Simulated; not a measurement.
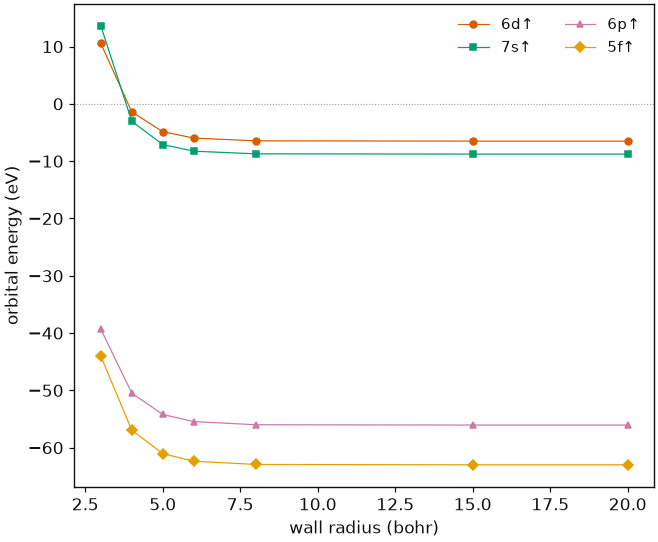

Atomic roentgenium (Rg) in the configuration [Rn] 5f14 6d10 7s1 (high spin). It is put inside a hard spherical wall of varying radius. All numbers are computed, not measured: scalar-relativistic Kohn-Sham, PBE, spin-polarised, spherical densities, point nucleus (the in-house radial solver). The plot shows the outer orbital energies (spin up).

**How do the levels move, and do any cross?**

The levels rise as the wall closes in: 6d↑ goes from −6.51 eV at 20 bohr to 10.6 eV at 3 bohr and passes zero between 4 and 3 bohr. On compression 6d↑ drops below 7s↑ between 4 and 3 bohr; the level of higher l rises less. The fastest to rise is 7s↑ (by 22.4 eV), the slowest 6p↑ (by 16.7 eV): the wall presses hardest on the most extended orbitals.

Run times: 7 timed runs behind this took 0.5 to 0.55 s of wall time each (median 0.53 s), on one thread (processor not recorded).
